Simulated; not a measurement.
# Geometry relaxation of HfNH3Cl2F

HfNH3Cl2F, multiplicity 2, computed with UKS PBE-D4/def2-SVP.

The input holds or restrains some coordinates. It belongs to a series of runs on one base structure; here: pulled along the bonds that form and break, towards end B. Figures and captions count atoms from 1; the log counts them from 0 in places.

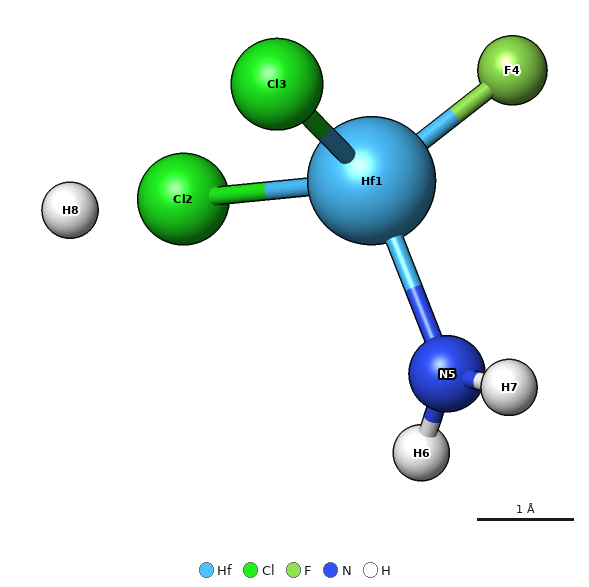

Fig. 1: The input geometry (ball-and-stick view, seen at a tilt; atoms are numbered from 1 in the order of the input). Sticks mark near contacts. Bond lengths as drawn: Cl–Hf 2.52 to 2.77 Å, F–Hf 1.98 Å, Hf–N 2.21 Å and H–N 1.06 Å.

The input:
```yaml
crystal:
  periodic: [false, false, false]
  atoms:
    - { symbol: Hf, position_ang: [0.0, 0.0, 0.0] }
    - { symbol: Cl, position_ang: [0.0, 0.0, 2.77] }
    - { symbol: Cl, position_ang: [2.3764, 0.0, -0.8392] }
    - { symbol: F, position_ang: [-0.9326, 1.6157, -0.6593] }
    - { symbol: "N", position_ang: [-1.0409, -1.8034, -0.7359] }
    - { symbol: H, position_ang: [-1.5759, -2.4197, -0.0595] }
    - { symbol: H, position_ang: [-1.0055, -2.0526, -1.7656] }
    - { symbol: H, position_ang: [0.0, 0.0, 4.44] }
magnetization:
  spin_polarized: true
  initial_magnetization: 1
basis:
  gaussian: { orbitals: def2-SVP }
hamiltonian:
  xc: pbe
  dispersion: d4
relax:
  f_tol: 0.15
  max_steps: 25
  restrain:
    - { distance: [1, 7], at: 1.37, k: 30.0 }
    - { distance: [0, 1], at: 3.72, k: 30.0 }
```

Command:
```bash
dft run input.yaml --threads 4 --pin off --max-ram 5120MiB --backend cpu --events-out ev --progress --plain --runs-dir out
```

The program's output:
```
The last accepted step is kept in [file] (removed where the run ends without a failure and the disk answers)
Engine: dft, aarch64-unknown-linux-gnu
Functional definition: PBE
  parameter kappa = 0.804
  parameter beta = 0.06672455060314922
  exchange = pbe_x(kappa = kappa, mu = beta*pi^2/3)
  correlation = pbe_c(beta = beta)
1198 factors; their error is unknown
mean field evaluation 1: about -30574.6526 eV, gradient 5.3e1 eV
mean field evaluation 2: about -30369.4009 eV, gradient 2.1e2 eV
mean field evaluation 4: about -30582.1099 eV, gradient 3.2e1 eV
mean field evaluation 8: about -30586.4024 eV, gradient 5.1e-1 eV
mean field evaluation 16: about -30586.3092 eV, gradient 1.4e-3 eV
mean field -30586.30919758 eV, -1124.0261308660 hartree, gradient 4.6e-5 eV, S^2 0.758152; 2 other end points of the search recorded, 0 dependent functions left out
the calculation of the forces begins
reference -30586.30927521 eV, -1124.0261337188 hartree; 33, 32 occupied and 78, 79 virtual orbitals, 1198 factors
relax step   1: F+E_penalty+E_count = -30586.46379711 eV  Δ(F+E_penalty+E_count) = +0.000e0 eV  max|allowed force component| = 2.110e0 eV/Å  E_restraint = 14.88750000 eV  max|allowed force component, restraints' pulls added| = 3.625e1 eV/Å  Δτ_max = 0.0000 Å  (60 SCF iters, accepted)
  distance Cl 1 - H 7 = 1.6700 Å
  distance Hf 0 - Cl 1 = 2.7700 Å
these checks for a lower state are left out or cut short: starts, cluster_reference, orbital_swaps, neighbouring_geometries, increment
1198 factors; their error is unknown
mean field evaluation 32: about -30586.7083 eV, gradient 6.8e-1 eV
mean field -30586.61734415 eV, -1124.0374550438 hartree, gradient 2.6e-5 eV, S^2 0.753969; 0 other end points of the search recorded, 0 dependent functions left out
[... from here on the field's lines of each further geometry are left out, up to the last ...]
relax step   2: F+E_penalty+E_count = -30586.78474120 eV  Δ(F+E_penalty+E_count) = -3.209e-1 eV  max|allowed force component| = 1.535e0 eV/Å  E_restraint = 4.99900711 eV  max|allowed force component, restraints' pulls added| = 2.125e1 eV/Å  Δτ_max = 0.1918 Å  (45 SCF iters, accepted)
relax step   3: F+E_penalty+E_count = -30587.07730262 eV  Δ(F+E_penalty+E_count) = -2.926e-1 eV  max|allowed force component| = 8.345e-1 eV/Å  E_restraint = 0.63053430 eV  max|allowed force component, restraints' pulls added| = 5.803e0 eV/Å  Δτ_max = 0.1935 Å  (43 SCF iters, accepted)
relax step   4: F+E_penalty+E_count = -30587.12233080 eV  Δ(F+E_penalty+E_count) = -4.503e-2 eV  max|allowed force component| = 1.235e0 eV/Å  E_restraint = 0.00262032 eV  max|allowed force component, restraints' pulls added| = 9.228e-1 eV/Å  Δτ_max = 0.1923 Å  (37 SCF iters, accepted)
relax step   5: F+E_penalty+E_count = -30587.21785002 eV  Δ(F+E_penalty+E_count) = -9.552e-2 eV  max|allowed force component| = 9.063e-1 eV/Å  E_restraint = 0.01265982 eV  max|allowed force component, restraints' pulls added| = 8.426e-1 eV/Å  Δτ_max = 0.1936 Å  (38 SCF iters, accepted)
relax step   6: F+E_penalty+E_count = -30587.29340181 eV  Δ(F+E_penalty+E_count) = -7.555e-2 eV  max|allowed force component| = 9.245e-1 eV/Å  E_restraint = 0.01507428 eV  max|allowed force component, restraints' pulls added| = 9.245e-1 eV/Å  Δτ_max = 0.1950 Å  (37 SCF iters, accepted)
relax step   7: F+E_penalty+E_count = -30587.36878373 eV  Δ(F+E_penalty+E_count) = -7.538e-2 eV  max|allowed force component| = 1.006e0 eV/Å  E_restraint = 0.01102784 eV  max|allowed force component, restraints' pulls added| = 4.070e-1 eV/Å  Δτ_max = 0.1999 Å  (38 SCF iters, accepted)
relax step   8: F+E_penalty+E_count = -30587.38512990 eV  Δ(F+E_penalty+E_count) = -1.635e-2 eV  max|allowed force component| = 9.571e-1 eV/Å  E_restraint = 0.01268631 eV  max|allowed force component, restraints' pulls added| = 2.918e-1 eV/Å  Δτ_max = 0.0442 Å  (33 SCF iters, accepted)
relax step   9: F+E_penalty+E_count = -30587.42167699 eV  Δ(F+E_penalty+E_count) = -3.655e-2 eV  max|allowed force component| = 9.667e-1 eV/Å  E_restraint = 0.01133506 eV  max|allowed force component, restraints' pulls added| = 1.951e-1 eV/Å  Δτ_max = 0.2000 Å  (38 SCF iters, accepted)
relax step  10: F+E_penalty+E_count = -30587.43858955 eV  Δ(F+E_penalty+E_count) = -1.691e-2 eV  max|allowed force component| = 8.370e-1 eV/Å  E_restraint = 0.01503412 eV  max|allowed force component, restraints' pulls added| = 4.236e-2 eV/Å  Δτ_max = 0.1662 Å  (37 SCF iters, accepted)
relax step  11: F+E_penalty+E_count = -30587.34482701 eV  Δ(F+E_penalty+E_count) = +9.376e-2 eV  max|allowed force component| = 1.601e0 eV/Å  E_restraint = 0.01388290 eV  max|allowed force component, restraints' pulls added| = 2.246e0 eV/Å  Δτ_max = 0.1998 Å  (38 SCF iters, rejected (line search))
relax step  12: F+E_penalty+E_count = -30587.43962037 eV  Δ(F+E_penalty+E_count) = -1.031e-3 eV  max|allowed force component| = 8.423e-1 eV/Å  E_restraint = 0.01408890 eV  max|allowed force component, restraints' pulls added| = 9.155e-2 eV/Å  Δτ_max = 0.0415 Å  (33 SCF iters, accepted)
relax step  13: F+E_penalty+E_count = -30587.42950154 eV  Δ(F+E_penalty+E_count) = +1.012e-2 eV  max|allowed force component| = 1.008e0 eV/Å  E_restraint = 0.00521922 eV  max|allowed force component, restraints' pulls added| = 5.765e-1 eV/Å  Δτ_max = 0.0974 Å  (33 SCF iters, rejected (line search))
relax step  14: F+E_penalty+E_count = -30587.44282737 eV  Δ(F+E_penalty+E_count) = -3.207e-3 eV  max|allowed force component| = 8.004e-1 eV/Å  E_restraint = 0.01514398 eV  max|allowed force component, restraints' pulls added| = 2.914e-2 eV/Å  Δτ_max = 0.0475 Å  (33 SCF iters, accepted)
the calculation of the forces begins
reference -30587.26364538 eV, -1124.0612061757 hartree; 33, 32 occupied and 78, 79 virtual orbitals, 1198 factors
relax step  15: F+E_penalty+E_count = -30587.44227057 eV  Δ(F+E_penalty+E_count) = +5.568e-4 eV  max|allowed force component| = 8.262e-1 eV/Å  E_restraint = 0.01277613 eV  max|allowed force component, restraints' pulls added| = 1.459e-1 eV/Å  Δτ_max = 0.0488 Å  (34 SCF iters, accepted)
  distance Cl 1 - H 7 = 1.3409 Å
  distance Hf 0 - Cl 1 = 3.7182 Å
1198 factors; their error is unknown
mean field evaluation 160: about -30587.2636 eV, gradient 2.5e-5 eV
```

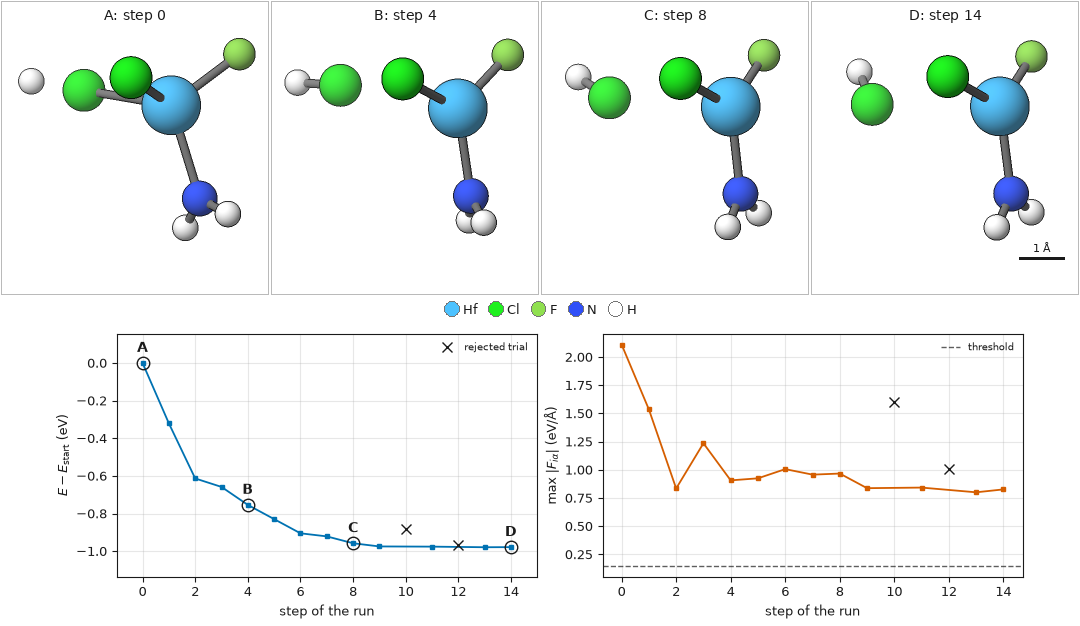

Fig. 2: Frames of the restrained relaxation (ball-and-stick view, seen at a tilt) above the curves, on which the letters mark them (the first geometry is step 0 here and step 1 in the log).

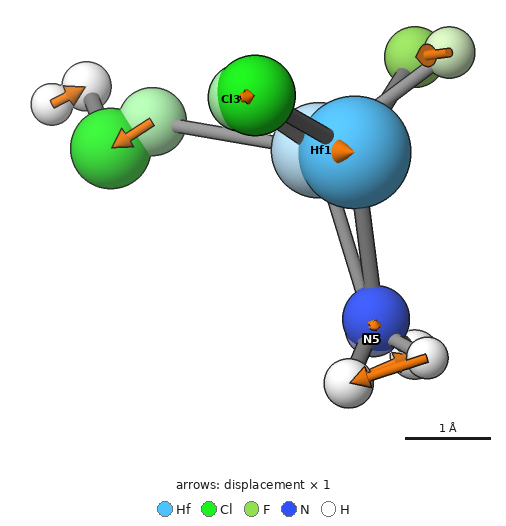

Fig. 3: Start (faint) and end (solid) with the displacements as orange arrows, at true length (ball-and-stick view, seen at a tilt). The two geometries are laid on each other by the best rigid fit. The energy falls by 0.978 eV in 14 geometry steps. Largest force component: 2.1 eV/Å at the start, 0.83 eV/Å at the end. The line search rejected the trial steps at points 10, 12 (counted from 0) and went back. H7 moves most after the best rigid fit: 0.98 Å. By element the largest moves are H 0.98 Å, F 0.67 Å, Hf 0.59 Å, Cl 0.59 Å, N 0.13 Å. Among the contacts that change: Hf1–Cl2 2.770 → 3.718 Å, Cl2–H8 1.670 → 1.341 Å, Hf1–N5 2.208 → 2.018 Å, Hf1–Cl3 2.520 → 2.373 Å. Bonds break: Hf1–Cl2 (2.77 → 3.72 Å). Among the angles that change: Cl3–Hf1–F4 109.5° → 127.3°, H6–N5–H7 120.0° → 107.9°, Cl3–Hf1–N5 109.5° → 118.1°. (Atoms are counted from 1 in the order of the input.)

```
mean field -30587.26357225 eV, -1124.0612034884 hartree, gradient 1.6e-5 eV, S^2 0.752889; 1 other end points of the search recorded, 0 dependent functions left out
the calculation of the forces begins
reference -30587.26364538 eV, -1124.0612061757 hartree; 33, 32 occupied and 78, 79 virtual orbitals, 1198 factors
Total energy: -30587.44234369 eV, -1124.0677732177 hartree
Atom 0 at     0.016742     0.043698    -0.590315 Å, force    -0.002336    -0.009353     0.074741 eV/Å
Atom 1 at     0.209930    -0.446968     3.090315 Å, force    -0.274200     0.587110     0.742189 eV/Å
Atom 2 at     2.352376     0.049840    -1.011859 Å, force     0.001914     0.001493     0.001889 eV/Å
Atom 3 at    -1.065324     1.519927    -0.008048 Å, force     0.003055    -0.008509     0.012439 eV/Å
Atom 4 at    -0.982010    -1.698600    -0.790069 Å, force    -0.001284     0.014455     0.006162 eV/Å
Atom 5 at    -1.982125    -1.841796    -0.601878 Å, force    -0.010891     0.006422     0.000656 eV/Å
Atom 6 at    -0.581097    -2.601397    -1.071749 Å, force     0.012180    -0.017646    -0.011858 eV/Å
Atom 7 at    -0.146993     0.315295     4.134103 Å, force     0.271562    -0.573972    -0.826217 eV/Å
Dipole moment:    -0.413276    -0.347043     0.344563 e Å
```

Trajectory as extended XYZ (Å, eV, eV/Å), 13 of the 15 frames kept, from step=1 to step=15:
```
8
Properties=species:S:1:pos:R:3:forces:R:3 step=1 energy=-30586.46380
Hf    0.0000    0.0000    0.0000   -0.3840  -1.0466  -0.9921
Cl    0.0000    0.0000    2.7700   -0.0736   0.0374  -1.2481
Cl    2.3764    0.0000   -0.8392   -1.7941   0.0203   0.6701
F    -0.9326    1.6157   -0.6593    0.8357  -1.4130   0.6519
N    -1.0409   -1.8034   -0.7359    1.2540   2.1105   0.9596
H    -1.5759   -2.4197   -0.0595    0.5478   0.4375  -1.3407
H    -1.0055   -2.0526   -1.7656   -0.4034  -0.1109   1.5045
H     0.0000    0.0000    4.4400    0.0176  -0.0351  -0.2052
8
Properties=species:S:1:pos:R:3:forces:R:3 step=2 energy=-30586.78474
Hf    0.0007   -0.0162   -0.1911   -0.0177  -1.0447  -0.7661
Cl   -0.0008    0.0004    2.9600   -0.0133   0.0224   1.2406
Cl    2.3608    0.0002   -0.8347   -0.9907  -0.0054   0.3531
F    -0.9295    1.6102   -0.6589    0.1892  -0.4040   0.2148
N    -1.0312   -1.7873   -0.7305    0.7025   1.1734   0.3822
H    -1.5696   -2.4136   -0.0714    0.4960   0.4664  -1.1396
H    -1.0091   -2.0531   -1.7512   -0.3671  -0.1839   1.2500
H     0.0002   -0.0005    4.4283    0.0010  -0.0243  -1.5351
8
Properties=species:S:1:pos:R:3:forces:R:3 step=3 energy=-30587.07730
Hf    0.0057   -0.0367   -0.3835    0.1217  -0.2971  -0.2064
Cl    0.0002    0.0053    3.1497    0.0038   0.0056  -0.8345
Cl    2.3537   -0.0006   -0.8330   -0.2506  -0.0504   0.1104
F    -0.9350    1.6144   -0.6596   -0.0902  -0.0036   0.1031
N    -1.0235   -1.7744   -0.7321    0.1414   0.2499   0.1795
H    -1.5613   -2.4042   -0.0917    0.3539   0.3777  -0.8185
H    -1.0183   -2.0629   -1.7340   -0.2752  -0.2734   0.6905
H    -0.0001   -0.0010    4.4347   -0.0048  -0.0088   0.7760
8
Properties=species:S:1:pos:R:3:forces:R:3 step=5 energy=-30587.21785
Hf    0.0075   -0.0072   -0.5375   -0.0755   0.1198  -0.0572
Cl    0.0412    0.0516    3.1826   -0.0167  -0.0876   0.7969
Cl    2.3560   -0.0211   -0.8766   -0.0069  -0.0103  -0.0017
F    -1.0362    1.6127   -0.5158    0.0388  -0.1114   0.1355
N    -1.0018   -1.7465   -0.7840    0.0221  -0.3986  -0.3630
H    -1.7674   -2.1565   -0.2151    0.2672   0.1502  -0.4468
H    -0.7956   -2.3445   -1.6229   -0.2428   0.2612   0.8426
H     0.0177   -0.0485    4.5197    0.0137   0.0767  -0.9063
8
Properties=species:S:1:pos:R:3:forces:R:3 step=6 energy=-30587.29340
Hf    0.0149    0.0074   -0.5900   -0.2635   0.2638   0.0533
Cl    0.0384    0.0275    3.1296   -0.0090  -0.0603   0.7721
Cl    2.3649   -0.0215   -0.9072    0.0048  -0.0025  -0.0216
F    -1.0652    1.5955   -0.3503    0.1956  -0.3100   0.0537
N    -0.9852   -1.7417   -0.7862   -0.2019  -0.6741  -0.3674
H    -1.8675   -2.0413   -0.3076    0.6434   0.1661  -0.5405
H    -0.6936   -2.4612   -1.5044   -0.3809   0.5700   0.9245
H     0.0148   -0.0247    4.4667    0.0115   0.0470  -0.8740
8
Properties=species:S:1:pos:R:3:forces:R:3 step=7 energy=-30587.36878
Hf    0.0255    0.0422   -0.6566   -0.1832   0.1277   0.2191
Cl   -0.0308   -0.1453    3.0567    0.0284   0.1221   0.9095
Cl    2.3688   -0.0047   -1.0230   -0.0127   0.0051  -0.0361
F    -1.0278    1.5909   -0.1920    0.1321  -0.2195  -0.0437
N    -0.9614   -1.7223   -0.7418   -0.0923  -0.2270  -0.2684
H    -1.8856   -1.9646   -0.3438    0.2785   0.0718  -0.1815
H    -0.6362   -2.5138   -1.3334   -0.1406   0.2537   0.4070
H    -0.0311    0.0576    4.3842   -0.0103  -0.1338  -1.0059
8
Properties=species:S:1:pos:R:3:forces:R:3 step=8 energy=-30587.38513
Hf    0.0370    0.0415   -0.6523   -0.2287   0.0698   0.2053
Cl   -0.0137   -0.1638    3.0598    0.0100   0.1367   0.8610
Cl    2.3773    0.0005   -1.0350    0.0168   0.0085  -0.0335
F    -1.0466    1.5641   -0.1856    0.1237  -0.1327  -0.0273
N    -0.9644   -1.7122   -0.7460   -0.0237  -0.1533  -0.2199
H    -1.9010   -1.9364   -0.3741    0.1837   0.0642  -0.1204
H    -0.6281   -2.5231   -1.2962   -0.0897   0.1545   0.2918
H    -0.0390    0.0695    4.3800    0.0079  -0.1478  -0.9571
8
Properties=species:S:1:pos:R:3:forces:R:3 step=9 energy=-30587.42168
Hf    0.0254    0.0404   -0.6255    0.0857   0.0236   0.0875
Cl    0.0585   -0.2410    3.0810   -0.0835   0.2522   0.8665
Cl    2.3521    0.0187   -1.1117   -0.0653   0.0041   0.0182
F    -1.0336    1.5527   -0.1012   -0.0143  -0.0156  -0.0054
N    -0.9730   -1.7049   -0.7817    0.0158  -0.1907  -0.0773
H    -1.9627   -1.8727   -0.5508    0.1053  -0.0076  -0.0426
H    -0.5602   -2.5907   -1.1207   -0.1409   0.1951   0.1197
H    -0.0850    0.1376    4.3611    0.0973  -0.2611  -0.9667
8
Properties=species:S:1:pos:R:3:forces:R:3 step=10 energy=-30587.43859
Hf    0.0197    0.0392   -0.6138    0.0383   0.0242   0.1062
Cl    0.1829   -0.3512    3.0784   -0.2158   0.3962   0.7437
Cl    2.3550    0.0455   -1.0384   -0.0029  -0.0040  -0.0014
F    -1.0600    1.5236   -0.0551   -0.0187   0.0160   0.0042
N    -0.9813   -1.7017   -0.7886   -0.0191  -0.0424  -0.0257
H    -1.9827   -1.8419   -0.6025    0.0148  -0.0019   0.0002
H    -0.5796   -2.6050   -1.0709   -0.0142   0.0043   0.0098
H    -0.1328    0.2315    4.2414    0.2176  -0.3925  -0.8370
8
Properties=species:S:1:pos:R:3:forces:R:3 step=11 energy=-30587.34483 accepted=F
Hf    0.0097    0.0465   -0.5857    0.0428  -0.0127   0.0828
Cl    0.2760   -0.5020    3.0894   -0.7454   1.3707   1.5079
Cl    2.3489    0.0565   -0.9913   -0.0179   0.0014   0.0007
F    -1.0690    1.5256   -0.0007    0.0019  -0.0314   0.0156
N    -0.9817   -1.7002   -0.7870   -0.0388   0.0863   0.0168
H    -1.9829   -1.8357   -0.6005   -0.0325   0.0028   0.0074
H    -0.5901   -2.6052   -1.0681    0.0546  -0.0719  -0.0303
H    -0.1893    0.3544    4.0944    0.7352  -1.3452  -1.6009
8
Properties=species:S:1:pos:R:3:forces:R:3 step=13 energy=-30587.42950 accepted=F
Hf    0.0138    0.0455   -0.5875   -0.0064  -0.0350   0.0931
Cl    0.2020   -0.4587    3.0915   -0.3132   0.7432   0.9215
Cl    2.3499    0.0485   -1.0052    0.0022   0.0058   0.0009
F    -1.0714    1.5236   -0.0150    0.0060  -0.0126   0.0088
N    -0.9785   -1.7024   -0.7781   -0.0314   0.0248  -0.0429
H    -1.9850   -1.8416   -0.6197    0.0174   0.0086   0.0180
H    -0.5794   -2.6013   -1.0757    0.0158  -0.0070   0.0091
H    -0.1299    0.3264    4.1403    0.3097  -0.7278  -1.0085
8
Properties=species:S:1:pos:R:3:forces:R:3 step=14 energy=-30587.44283
Hf    0.0170    0.0442   -0.5980    0.0058  -0.0097   0.0816
Cl    0.1979   -0.4197    3.0860   -0.2391   0.5032   0.7136
Cl    2.3526    0.0474   -1.0198    0.0003   0.0018   0.0016
F    -1.0660    1.5252   -0.0313   -0.0015  -0.0034   0.0110
N    -0.9807   -1.6995   -0.7868   -0.0044   0.0126  -0.0057
H    -1.9817   -1.8419   -0.6022   -0.0079   0.0042   0.0031
H    -0.5795   -2.6019   -1.0696    0.0093  -0.0165  -0.0049
H    -0.1381    0.2863    4.1723    0.2375  -0.4922  -0.8004
8
Properties=species:S:1:pos:R:3:forces:R:3 step=15 energy=-30587.44227
Hf    0.0167    0.0437   -0.5903   -0.0023  -0.0094   0.0747
Cl    0.2099   -0.4470    3.0903   -0.2742   0.5871   0.7422
Cl    2.3524    0.0498   -1.0119    0.0019   0.0015   0.0019
F    -1.0653    1.5199   -0.0080    0.0031  -0.0085   0.0124
N    -0.9820   -1.6986   -0.7901   -0.0013   0.0145   0.0062
H    -1.9821   -1.8418   -0.6019   -0.0109   0.0064   0.0007
H    -0.5811   -2.6014   -1.0717    0.0122  -0.0176  -0.0119
H    -0.1470    0.3153    4.1341    0.2716  -0.5740  -0.8262
```

Key numbers:

- outcome: converged under the restraints of the input
- total energy: −30587.4423 eV
- mean-field energy: −30587.2636 eV
- ⟨S²⟩: 0.753
- largest force (length of the vector) at the end, held atoms and coordinates included: 1.042 eV/Å
- hardware: 4 threads of Arm Neoverse V2, 24 GiB of memory available, shared host
- wall time: 35 s (CPU time 2.2 min)
- peak memory: 0.21 GiB
